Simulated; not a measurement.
**Molecular dynamics, with input and output: ZrHClOF$_{2}$ (part 1 of 2)**

System: ZrHClOF$_{2}$.
Method: RKS PBE-D4/def2-SVP.

It belongs to a series of runs on one base structure; here: dynamics from the start. Figures and captions count atoms from 1; the log counts them from 0 in places.

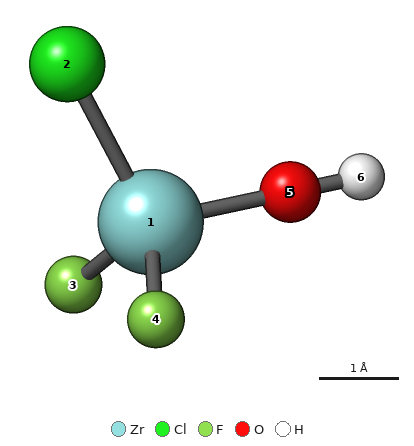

**Figure 1.** The input geometry (ball-and-stick view, seen at a tilt; atoms are numbered from 1 in the order of the input). Sticks mark near contacts.

### The input
```yaml
crystal:
  periodic: [false, false, false]
  atoms:
    - { symbol: Zr, position_ang: [-0.006225, 0.017856, 0.131569] }
    - { symbol: Cl, position_ang: [0.170398, 0.260241, 2.480662] }
    - { symbol: F, position_ang: [1.736872, -0.092757, -0.645279] }
    - { symbol: F, position_ang: [-0.917428, 1.524775, -0.611943] }
    - { symbol: O, position_ang: [-0.978132, -1.567497, -0.276854] }
    - { symbol: H, position_ang: [-1.475585, -2.370818, -0.482956] }
basis:
  gaussian: { orbitals: def2-SVP }
hamiltonian:
  xc: pbe
  dispersion: d4
md:
  timestep: 0.5
  n_steps: 100
  ensemble: nve
  temperature: 2000.0
  initial_velocities: maxwell_boltzmann
  seed: 357579
```

Machine: 1 thread of Arm Neoverse V1, 24 GiB of memory available, shared host.

Launch command:
```bash
dft run input.yaml --threads 1 --pin off --max-ram 2048MiB --backend cpu --events-out ev --progress --plain --runs-dir out
```

### The program's output
```
Engine: dft, aarch64-unknown-linux-gnu
Functional definition: PBE
  parameter kappa = 0.804
  parameter beta = 0.06672455060314922
  exchange = pbe_x(kappa = kappa, mu = beta*pi^2/3)
  correlation = pbe_c(beta = beta)
970 factors; their error is unknown
mean field evaluation 1: about -21277.6411 eV, gradient 7.6e1 eV
mean field evaluation 2: about -21143.4889 eV, gradient 2.6e2 eV
mean field evaluation 4: about -21286.4596 eV, gradient 2.0e1 eV
mean field evaluation 8: about -21287.2993 eV, gradient 2.1e-1 eV
mean field evaluation 16: about -21287.2594 eV, gradient 2.6e-4 eV
mean field -21287.25941825 eV, -782.2923545981 hartree, gradient 5.9e-5 eV, S^2 0.000000; 0 other end points of the search recorded, 0 dependent functions left out
the calculation of the forces begins
reference -21287.25949518 eV, -782.2923574253 hartree; 28, 28 occupied and 68, 68 virtual orbitals, 970 factors
md step     0: t =     0.00 fs  T =  2000.0 K  F+E_penalty+E_count = -21287.39073410 eV  E_kin = 1.034080 eV  conserved = -21286.35665411 eV  (27 SCF iters)
these checks for a lower state are left out or cut short: starts, cluster_reference, orbital_swaps, neighbouring_geometries, increment
970 factors; their error is unknown
mean field -21287.19425003 eV, -782.2899597099 hartree, gradient 8.7e-6 eV, S^2 0.000000; 0 other end points of the search recorded, 0 dependent functions left out
the calculation of the forces begins
reference -21287.19432717 eV, -782.2899625448 hartree; 28, 28 occupied and 68, 68 virtual orbitals, 970 factors
md step     1: t =     0.50 fs  T =  1873.5 K  F+E_penalty+E_count = -21287.32618823 eV  E_kin = 0.968679 eV  conserved = -21286.35750951 eV  (30 SCF iters, 5 dispersion substeps)
[... from here on the SCF iterations and repeated set-up lines of each step are left out, up to the last step ...]
md step     2: t =     1.00 fs  T =  1545.0 K  F+E_penalty+E_count = -21287.14986407 eV  E_kin = 0.798836 eV  conserved = -21286.35102840 eV  (30 SCF iters, 5 dispersion substeps)
md step     3: t =     1.50 fs  T =  1221.9 K  F+E_penalty+E_count = -21286.97245650 eV  E_kin = 0.631793 eV  conserved = -21286.34066354 eV  (29 SCF iters, 5 dispersion substeps)
md step     4: t =     2.00 fs  T =  1173.8 K  F+E_penalty+E_count = -21286.94638615 eV  E_kin = 0.606876 eV  conserved = -21286.33950985 eV  (29 SCF iters, 5 dispersion substeps)
md step     5: t =     2.50 fs  T =  1428.6 K  F+E_penalty+E_count = -21287.08791321 eV  E_kin = 0.738626 eV  conserved = -21286.34928734 eV  (29 SCF iters, 5 dispersion substeps)
md step     6: t =     3.00 fs  T =  1736.9 K  F+E_penalty+E_count = -21287.25509206 eV  E_kin = 0.898070 eV  conserved = -21286.35702173 eV  (29 SCF iters, 5 dispersion substeps)
md step     7: t =     3.50 fs  T =  1864.3 K  F+E_penalty+E_count = -21287.32107344 eV  E_kin = 0.963925 eV  conserved = -21286.35714826 eV  (28 SCF iters, 5 dispersion substeps)
md step     8: t =     4.00 fs  T =  1764.9 K  F+E_penalty+E_count = -21287.26588642 eV  E_kin = 0.912542 eV  conserved = -21286.35334405 eV  (28 SCF iters, 5 dispersion substeps)
md step     9: t =     4.50 fs  T =  1520.5 K  F+E_penalty+E_count = -21287.13556221 eV  E_kin = 0.786163 eV  conserved = -21286.34939955 eV  (28 SCF iters, 5 dispersion substeps)
md step    10: t =     5.00 fs  T =  1236.7 K  F+E_penalty+E_count = -21286.98604551 eV  E_kin = 0.639407 eV  conserved = -21286.34663834 eV  (29 SCF iters, 5 dispersion substeps)
md step    11: t =     5.50 fs  T =   994.5 K  F+E_penalty+E_count = -21286.85925694 eV  E_kin = 0.514200 eV  conserved = -21286.34505722 eV  (29 SCF iters, 5 dispersion substeps)
md step    12: t =     6.00 fs  T =   843.1 K  F+E_penalty+E_count = -21286.78024692 eV  E_kin = 0.435895 eV  conserved = -21286.34435171 eV  (29 SCF iters, 5 dispersion substeps)
md step    13: t =     6.50 fs  T =   804.9 K  F+E_penalty+E_count = -21286.76047774 eV  E_kin = 0.416155 eV  conserved = -21286.34432252 eV  (29 SCF iters, 5 dispersion substeps)
md step    14: t =     7.00 fs  T =   880.8 K  F+E_penalty+E_count = -21286.80040527 eV  E_kin = 0.455427 eV  conserved = -21286.34497846 eV  (29 SCF iters, 5 dispersion substeps)
md step    15: t =     7.50 fs  T =  1049.9 K  F+E_penalty+E_count = -21286.88935098 eV  E_kin = 0.542815 eV  conserved = -21286.34653610 eV  (30 SCF iters, 5 dispersion substeps)
md step    16: t =     8.00 fs  T =  1263.7 K  F+E_penalty+E_count = -21287.00268060 eV  E_kin = 0.653369 eV  conserved = -21286.34931180 eV  (29 SCF iters, 5 dispersion substeps)
md step    17: t =     8.50 fs  T =  1441.1 K  F+E_penalty+E_count = -21287.09840023 eV  E_kin = 0.745105 eV  conserved = -21286.35329532 eV  (30 SCF iters, 5 dispersion substeps)
md step    18: t =     9.00 fs  T =  1476.2 K  F+E_penalty+E_count = -21287.12032674 eV  E_kin = 0.763247 eV  conserved = -21286.35707981 eV  (28 SCF iters, 5 dispersion substeps)
md step    19: t =     9.50 fs  T =  1289.3 K  F+E_penalty+E_count = -21287.02336977 eV  E_kin = 0.666645 eV  conserved = -21286.35672470 eV  (28 SCF iters, 5 dispersion substeps)
md step    20: t =    10.00 fs  T =   934.1 K  F+E_penalty+E_count = -21286.83155358 eV  E_kin = 0.482945 eV  conserved = -21286.34860868 eV  (29 SCF iters, 5 dispersion substeps)
md step    21: t =    10.50 fs  T =   654.6 K  F+E_penalty+E_count = -21286.67730272 eV  E_kin = 0.338439 eV  conserved = -21286.33886322 eV  (29 SCF iters, 5 dispersion substeps)
md step    22: t =    11.00 fs  T =   698.8 K  F+E_penalty+E_count = -21286.70189782 eV  E_kin = 0.361307 eV  conserved = -21286.34059103 eV  (29 SCF iters, 5 dispersion substeps)
md step    23: t =    11.50 fs  T =  1024.7 K  F+E_penalty+E_count = -21286.88101145 eV  E_kin = 0.529809 eV  conserved = -21286.35120210 eV  (29 SCF iters, 5 dispersion substeps)
md step    24: t =    12.00 fs  T =  1354.7 K  F+E_penalty+E_count = -21287.05788081 eV  E_kin = 0.700452 eV  conserved = -21286.35742838 eV  (28 SCF iters, 5 dispersion substeps)
md step    25: t =    12.50 fs  T =  1485.7 K  F+E_penalty+E_count = -21287.12450586 eV  E_kin = 0.768190 eV  conserved = -21286.35631630 eV  (28 SCF iters, 5 dispersion substeps)
md step    26: t =    13.00 fs  T =  1406.7 K  F+E_penalty+E_count = -21287.07959971 eV  E_kin = 0.727334 eV  conserved = -21286.35226559 eV  (28 SCF iters, 5 dispersion substeps)
md step    27: t =    13.50 fs  T =  1210.4 K  F+E_penalty+E_count = -21286.97438723 eV  E_kin = 0.625812 eV  conserved = -21286.34857515 eV  (29 SCF iters, 5 dispersion substeps)
md step    28: t =    14.00 fs  T =   997.4 K  F+E_penalty+E_count = -21286.86187335 eV  E_kin = 0.515711 eV  conserved = -21286.34616238 eV  (29 SCF iters, 5 dispersion substeps)
md step    29: t =    14.50 fs  T =   839.5 K  F+E_penalty+E_count = -21286.77893768 eV  E_kin = 0.434057 eV  conserved = -21286.34488071 eV  (29 SCF iters, 5 dispersion substeps)
md step    30: t =    15.00 fs  T =   776.7 K  F+E_penalty+E_count = -21286.74598300 eV  E_kin = 0.401571 eV  conserved = -21286.34441216 eV  (29 SCF iters, 5 dispersion substeps)
md step    31: t =    15.50 fs  T =   824.1 K  F+E_penalty+E_count = -21286.77066635 eV  E_kin = 0.426088 eV  conserved = -21286.34457856 eV  (29 SCF iters, 5 dispersion substeps)
md step    32: t =    16.00 fs  T =   976.5 K  F+E_penalty+E_count = -21286.85027449 eV  E_kin = 0.504864 eV  conserved = -21286.34541029 eV  (30 SCF iters, 5 dispersion substeps)
md step    33: t =    16.50 fs  T =  1207.3 K  F+E_penalty+E_count = -21286.97133675 eV  E_kin = 0.624207 eV  conserved = -21286.34713024 eV  (29 SCF iters, 5 dispersion substeps)
md step    34: t =    17.00 fs  T =  1463.7 K  F+E_penalty+E_count = -21287.10679299 eV  E_kin = 0.756771 eV  conserved = -21286.35002225 eV  (30 SCF iters, 5 dispersion substeps)
md step    35: t =    17.50 fs  T =  1661.9 K  F+E_penalty+E_count = -21287.21320723 eV  E_kin = 0.859246 eV  conserved = -21286.35396149 eV  (30 SCF iters, 5 dispersion substeps)
md step    36: t =    18.00 fs  T =  1698.9 K  F+E_penalty+E_count = -21287.23574347 eV  E_kin = 0.878409 eV  conserved = -21286.35733458 eV  (31 SCF iters, 5 dispersion substeps)
md step    37: t =    18.50 fs  T =  1508.6 K  F+E_penalty+E_count = -21287.13617449 eV  E_kin = 0.780004 eV  conserved = -21286.35617010 eV  (30 SCF iters, 5 dispersion substeps)
md step    38: t =    19.00 fs  T =  1165.1 K  F+E_penalty+E_count = -21286.95005294 eV  E_kin = 0.602397 eV  conserved = -21286.34765589 eV  (29 SCF iters, 5 dispersion substeps)
md step    39: t =    19.50 fs  T =   918.3 K  F+E_penalty+E_count = -21286.81375825 eV  E_kin = 0.474805 eV  conserved = -21286.33895341 eV  (30 SCF iters, 5 dispersion substeps)
md step    40: t =    20.00 fs  T =   988.7 K  F+E_penalty+E_count = -21286.85304439 eV  E_kin = 0.511186 eV  conserved = -21286.34185865 eV  (31 SCF iters, 5 dispersion substeps)
md step    41: t =    20.50 fs  T =  1304.9 K  F+E_penalty+E_count = -21287.02678926 eV  E_kin = 0.674702 eV  conserved = -21286.35208691 eV  (30 SCF iters, 5 dispersion substeps)
md step    42: t =    21.00 fs  T =  1595.2 K  F+E_penalty+E_count = -21287.18221877 eV  E_kin = 0.824790 eV  conserved = -21286.35742834 eV  (30 SCF iters, 5 dispersion substeps)
md step    43: t =    21.50 fs  T =  1678.8 K  F+E_penalty+E_count = -21287.22400251 eV  E_kin = 0.868001 eV  conserved = -21286.35600126 eV  (30 SCF iters, 5 dispersion substeps)
md step    44: t =    22.00 fs  T =  1556.0 K  F+E_penalty+E_count = -21287.15659527 eV  E_kin = 0.804534 eV  conserved = -21286.35206154 eV  (30 SCF iters, 5 dispersion substeps)
md step    45: t =    22.50 fs  T =  1318.7 K  F+E_penalty+E_count = -21287.03038709 eV  E_kin = 0.681829 eV  conserved = -21286.34855824 eV  (31 SCF iters, 5 dispersion substeps)
md step    46: t =    23.00 fs  T =  1062.9 K  F+E_penalty+E_count = -21286.89583421 eV  E_kin = 0.549568 eV  conserved = -21286.34626657 eV  (30 SCF iters, 5 dispersion substeps)
md step    47: t =    23.50 fs  T =   856.7 K  F+E_penalty+E_count = -21286.78797605 eV  E_kin = 0.442949 eV  conserved = -21286.34502724 eV  (31 SCF iters, 5 dispersion substeps)
md step    48: t =    24.00 fs  T =   738.8 K  F+E_penalty+E_count = -21286.72651886 eV  E_kin = 0.381980 eV  conserved = -21286.34453923 eV  (31 SCF iters, 5 dispersion substeps)
md step    49: t =    24.50 fs  T =   724.8 K  F+E_penalty+E_count = -21286.71940633 eV  E_kin = 0.374771 eV  conserved = -21286.34463544 eV  (31 SCF iters, 5 dispersion substeps)
md step    50: t =    25.00 fs  T =   811.8 K  F+E_penalty+E_count = -21286.76505502 eV  E_kin = 0.419712 eV  conserved = -21286.34534290 eV  (31 SCF iters, 5 dispersion substeps)
md step    51: t =    25.50 fs  T =   977.0 K  F+E_penalty+E_count = -21286.85199977 eV  E_kin = 0.505129 eV  conserved = -21286.34687109 eV  (30 SCF iters, 5 dispersion substeps)
md step    52: t =    26.00 fs  T =  1173.4 K  F+E_penalty+E_count = -21286.95618187 eV  E_kin = 0.606676 eV  conserved = -21286.34950581 eV  (31 SCF iters, 5 dispersion substeps)
md step    53: t =    26.50 fs  T =  1324.3 K  F+E_penalty+E_count = -21287.03794678 eV  E_kin = 0.684737 eV  conserved = -21286.35320957 eV  (30 SCF iters, 5 dispersion substeps)
md step    54: t =    27.00 fs  T =  1332.1 K  F+E_penalty+E_count = -21287.04539268 eV  E_kin = 0.688737 eV  conserved = -21286.35665533 eV  (30 SCF iters, 5 dispersion substeps)
md step    55: t =    27.50 fs  T =  1125.1 K  F+E_penalty+E_count = -21286.93800035 eV  E_kin = 0.581747 eV  conserved = -21286.35625330 eV  (30 SCF iters, 5 dispersion substeps)
md step    56: t =    28.00 fs  T =   755.5 K  F+E_penalty+E_count = -21286.73938746 eV  E_kin = 0.390640 eV  conserved = -21286.34874787 eV  (31 SCF iters, 5 dispersion substeps)
md step    57: t =    28.50 fs  T =   450.9 K  F+E_penalty+E_count = -21286.57270086 eV  E_kin = 0.233130 eV  conserved = -21286.33957068 eV  (31 SCF iters, 5 dispersion substeps)
md step    58: t =    29.00 fs  T =   447.0 K  F+E_penalty+E_count = -21286.57180854 eV  E_kin = 0.231124 eV  conserved = -21286.34068425 eV  (29 SCF iters, 5 dispersion substeps)
md step    59: t =    29.50 fs  T =   716.6 K  F+E_penalty+E_count = -21286.72096335 eV  E_kin = 0.370517 eV  conserved = -21286.35044633 eV  (31 SCF iters, 5 dispersion substeps)
md step    60: t =    30.00 fs  T =  1004.3 K  F+E_penalty+E_count = -21286.87597836 eV  E_kin = 0.519253 eV  conserved = -21286.35672584 eV  (30 SCF iters, 5 dispersion substeps)
md step    61: t =    30.50 fs  T =  1109.2 K  F+E_penalty+E_count = -21286.92962111 eV  E_kin = 0.573512 eV  conserved = -21286.35610862 eV  (31 SCF iters, 5 dispersion substeps)
md step    62: t =    31.00 fs  T =  1008.8 K  F+E_penalty+E_count = -21286.87401857 eV  E_kin = 0.521604 eV  conserved = -21286.35241440 eV  (30 SCF iters, 5 dispersion substeps)
md step    63: t =    31.50 fs  T =   785.2 K  F+E_penalty+E_count = -21286.75485247 eV  E_kin = 0.406002 eV  conserved = -21286.34885028 eV  (31 SCF iters, 5 dispersion substeps)
md step    64: t =    32.00 fs  T =   534.5 K  F+E_penalty+E_count = -21286.62279902 eV  E_kin = 0.276376 eV  conserved = -21286.34642332 eV  (31 SCF iters, 5 dispersion substeps)
md step    65: t =    32.50 fs  T =   328.0 K  F+E_penalty+E_count = -21286.51467118 eV  E_kin = 0.169611 eV  conserved = -21286.34505971 eV  (32 SCF iters, 5 dispersion substeps)
md step    66: t =    33.00 fs  T =   208.1 K  F+E_penalty+E_count = -21286.45203711 eV  E_kin = 0.107572 eV  conserved = -21286.34446547 eV  (32 SCF iters, 5 dispersion substeps)
md step    67: t =    33.50 fs  T =   193.6 K  F+E_penalty+E_count = -21286.44454735 eV  E_kin = 0.100096 eV  conserved = -21286.34445156 eV  (24 SCF iters, 5 dispersion substeps)
md step    68: t =    34.00 fs  T =   285.1 K  F+E_penalty+E_count = -21286.49243030 eV  E_kin = 0.147417 eV  conserved = -21286.34501299 eV  (31 SCF iters, 5 dispersion substeps)
md step    69: t =    34.50 fs  T =   464.6 K  F+E_penalty+E_count = -21286.58656066 eV  E_kin = 0.240231 eV  conserved = -21286.34633004 eV  (32 SCF iters, 5 dispersion substeps)
md step    70: t =    35.00 fs  T =   691.2 K  F+E_penalty+E_count = -21286.70607417 eV  E_kin = 0.357379 eV  conserved = -21286.34869486 eV  (30 SCF iters, 5 dispersion substeps)
md step    71: t =    35.50 fs  T =   895.1 K  F+E_penalty+E_count = -21286.81501667 eV  E_kin = 0.462812 eV  conserved = -21286.35220507 eV  (31 SCF iters, 5 dispersion substeps)
md step    72: t =    36.00 fs  T =   981.3 K  F+E_penalty+E_count = -21286.86328787 eV  E_kin = 0.507354 eV  conserved = -21286.35593355 eV  (31 SCF iters, 5 dispersion substeps)
md step    73: t =    36.50 fs  T =   865.5 K  F+E_penalty+E_count = -21286.80427735 eV  E_kin = 0.447487 eV  conserved = -21286.35679040 eV  (31 SCF iters, 5 dispersion substeps)
md step    74: t =    37.00 fs  T =   563.2 K  F+E_penalty+E_count = -21286.64203576 eV  E_kin = 0.291176 eV  conserved = -21286.35085988 eV  (30 SCF iters, 5 dispersion substeps)
md step    75: t =    37.50 fs  T =   267.1 K  F+E_penalty+E_count = -21286.47913777 eV  E_kin = 0.138120 eV  conserved = -21286.34101820 eV  (30 SCF iters, 5 dispersion substeps)
md step    76: t =    38.00 fs  T =   236.4 K  F+E_penalty+E_count = -21286.46152872 eV  E_kin = 0.122240 eV  conserved = -21286.33928870 eV  (31 SCF iters, 5 dispersion substeps)
md step    77: t =    38.50 fs  T =   513.5 K  F+E_penalty+E_count = -21286.61369522 eV  E_kin = 0.265493 eV  conserved = -21286.34820184 eV  (30 SCF iters, 5 dispersion substeps)
md step    78: t =    39.00 fs  T =   870.4 K  F+E_penalty+E_count = -21286.80601470 eV  E_kin = 0.450012 eV  conserved = -21286.35600308 eV  (31 SCF iters, 5 dispersion substeps)
md step    79: t =    39.50 fs  T =  1073.4 K  F+E_penalty+E_count = -21286.91167135 eV  E_kin = 0.554965 eV  conserved = -21286.35670633 eV  (31 SCF iters, 5 dispersion substeps)
md step    80: t =    40.00 fs  T =  1062.1 K  F+E_penalty+E_count = -21286.90248632 eV  E_kin = 0.549134 eV  conserved = -21286.35335272 eV  (31 SCF iters, 5 dispersion substeps)
md step    81: t =    40.50 fs  T =   904.3 K  F+E_penalty+E_count = -21286.81718209 eV  E_kin = 0.467560 eV  conserved = -21286.34962167 eV  (30 SCF iters, 5 dispersion substeps)
md step    82: t =    41.00 fs  T =   697.9 K  F+E_penalty+E_count = -21286.70777444 eV  E_kin = 0.360840 eV  conserved = -21286.34693488 eV  (30 SCF iters, 5 dispersion substeps)
md step    83: t =    41.50 fs  T =   520.7 K  F+E_penalty+E_count = -21286.61457962 eV  E_kin = 0.269215 eV  conserved = -21286.34536457 eV  (30 SCF iters, 5 dispersion substeps)
md step    84: t =    42.00 fs  T =   420.9 K  F+E_penalty+E_count = -21286.56226724 eV  E_kin = 0.217640 eV  conserved = -21286.34462743 eV  (30 SCF iters, 5 dispersion substeps)
md step    85: t =    42.50 fs  T =   422.1 K  F+E_penalty+E_count = -21286.56277133 eV  E_kin = 0.218267 eV  conserved = -21286.34450469 eV  (32 SCF iters, 5 dispersion substeps)
md step    86: t =    43.00 fs  T =   528.3 K  F+E_penalty+E_count = -21286.61811175 eV  E_kin = 0.273154 eV  conserved = -21286.34495731 eV  (32 SCF iters, 5 dispersion substeps)
md step    87: t =    43.50 fs  T =   724.9 K  F+E_penalty+E_count = -21286.72091846 eV  E_kin = 0.374779 eV  conserved = -21286.34613911 eV  (31 SCF iters, 5 dispersion substeps)
md step    88: t =    44.00 fs  T =   974.8 K  F+E_penalty+E_count = -21286.85236380 eV  E_kin = 0.504019 eV  conserved = -21286.34834435 eV  (30 SCF iters, 5 dispersion substeps)
md step    89: t =    44.50 fs  T =  1212.4 K  F+E_penalty+E_count = -21286.97862337 eV  E_kin = 0.626867 eV  conserved = -21286.35175620 eV  (31 SCF iters, 5 dispersion substeps)
md step    90: t =    45.00 fs  T =  1343.4 K  F+E_penalty+E_count = -21287.05030836 eV  E_kin = 0.694607 eV  conserved = -21286.35570157 eV  (30 SCF iters, 5 dispersion substeps)
md step    91: t =    45.50 fs  T =  1274.3 K  F+E_penalty+E_count = -21287.01631094 eV  E_kin = 0.658889 eV  conserved = -21286.35742201 eV  (31 SCF iters, 5 dispersion substeps)
md step    92: t =    46.00 fs  T =   995.2 K  F+E_penalty+E_count = -21286.86719939 eV  E_kin = 0.514562 eV  conserved = -21286.35263698 eV  (31 SCF iters, 5 dispersion substeps)
md step    93: t =    46.50 fs  T =   673.0 K  F+E_penalty+E_count = -21286.69047072 eV  E_kin = 0.347975 eV  conserved = -21286.34249564 eV  (30 SCF iters, 5 dispersion substeps)
md step    94: t =    47.00 fs  T =   579.9 K  F+E_penalty+E_count = -21286.63856862 eV  E_kin = 0.299825 eV  conserved = -21286.33874321 eV  (31 SCF iters, 5 dispersion substeps)
md step    95: t =    47.50 fs  T =   808.0 K  F+E_penalty+E_count = -21286.76465910 eV  E_kin = 0.417781 eV  conserved = -21286.34687833 eV  (32 SCF iters, 5 dispersion substeps)
md step    96: t =    48.00 fs  T =  1152.5 K  F+E_penalty+E_count = -21286.95164329 eV  E_kin = 0.595890 eV  conserved = -21286.35575323 eV  (30 SCF iters, 5 dispersion substeps)
md step    97: t =    48.50 fs  T =  1357.1 K  F+E_penalty+E_count = -21287.05910687 eV  E_kin = 0.701681 eV  conserved = -21286.35742624 eV  (29 SCF iters, 5 dispersion substeps)
md step    98: t =    49.00 fs  T =  1334.3 K  F+E_penalty+E_count = -21287.04413764 eV  E_kin = 0.689880 eV  conserved = -21286.35425787 eV  (30 SCF iters, 5 dispersion substeps)
md step    99: t =    49.50 fs  T =  1143.2 K  F+E_penalty+E_count = -21286.94137638 eV  E_kin = 0.591066 eV  conserved = -21286.35031087 eV  (30 SCF iters, 5 dispersion substeps)
these checks for a lower state are left out or cut short: starts, cluster_reference, orbital_swaps, neighbouring_geometries, increment
970 factors; their error is unknown
mean field -21286.67133344 eV, -782.2707428800 hartree, gradient 1.1e-5 eV, S^2 0.000000; 0 other end points of the search recorded, 0 dependent functions left out
the calculation of the forces begins
reference -21286.67140992 eV, -782.2707456906 hartree; 28, 28 occupied and 68, 68 virtual orbitals, 970 factors
970 factors; their error is unknown
mean field evaluation 832: about -21286.6713 eV, gradient 1.2e-3 eV
mean field -21286.67133344 eV, -782.2707428800 hartree, gradient 1.1e-5 eV, S^2 0.000000; 1 other end points of the search recorded, 0 dependent functions left out
the calculation of the forces begins
reference -21286.67140992 eV, -782.2707456906 hartree; 28, 28 occupied and 68, 68 virtual orbitals, 970 factors
md step   100: t =    50.00 fs  T =   885.8 K  F+E_penalty+E_count = -21286.80533168 eV  E_kin = 0.457981 eV  conserved = -21286.34735030 eV  (29 SCF iters, 5 dispersion substeps)
```

The PBE-D4/def2-SVP dynamics run behind this (6 atoms in its input) took 6.5 min on one thread of Arm Neoverse V1. The machine was shared with other jobs. The program was a development build.
